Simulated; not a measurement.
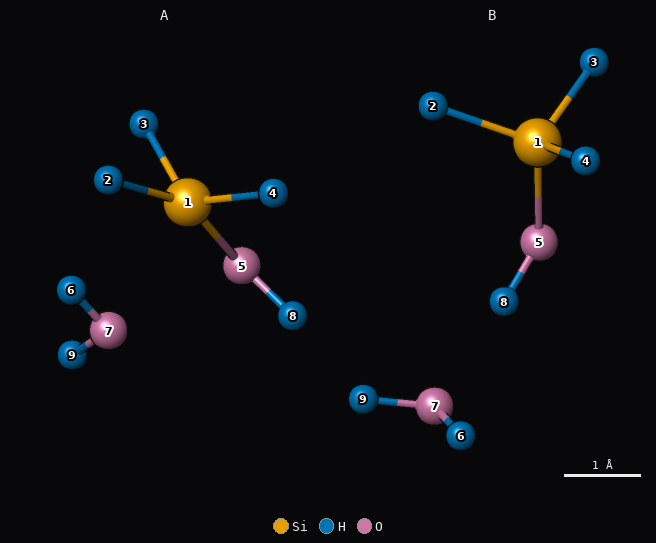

Two geometries of SiH₆O₂ (started from a transition state, displaced along its imaginary mode), drawn at one scale. One is the start of a relaxation, the other its converged end. Style: ball-and-stick. Shown at a tilt.

Theory: RKS PBE0-D4/def2-TZVP. (force threshold 0.005 eV/Å; at most 200 steps)

**Which one is relaxed?**

Structure B is the relaxed one. The largest move after the best rigid fit is that of H6, 2.10 Å. By element the largest moves are H 2.10 Å, O 1.06 Å, Si 0.86 Å. Among the contacts that change: Si1–H6 2.098 → 4.138 Å, Si1–O7 2.033 → 3.763 Å, H6–O7 0.857 → 0.960 Å, Si1–O5 1.715 → 1.635 Å. Bond angles that change, for instance: H2–Si1–O5 157.1° → 112.3°, H3–Si1–H4 128.3° → 109.0°, H2–Si1–H3 91.3° → 109.0°. Among other motions, groups turn about Si1–O5 by about 25°. The energy falls by 179.9 kJ/mol in 55 accepted moves (63 points after the start). The largest force component goes from 8.2 to 0.0025 eV/Å. The line search rejected the trial steps at points 11, 20, 39, 41, 46, 47, 50, 57 of the run, counted from 0. The run took about 3 core-minutes on a shared host.
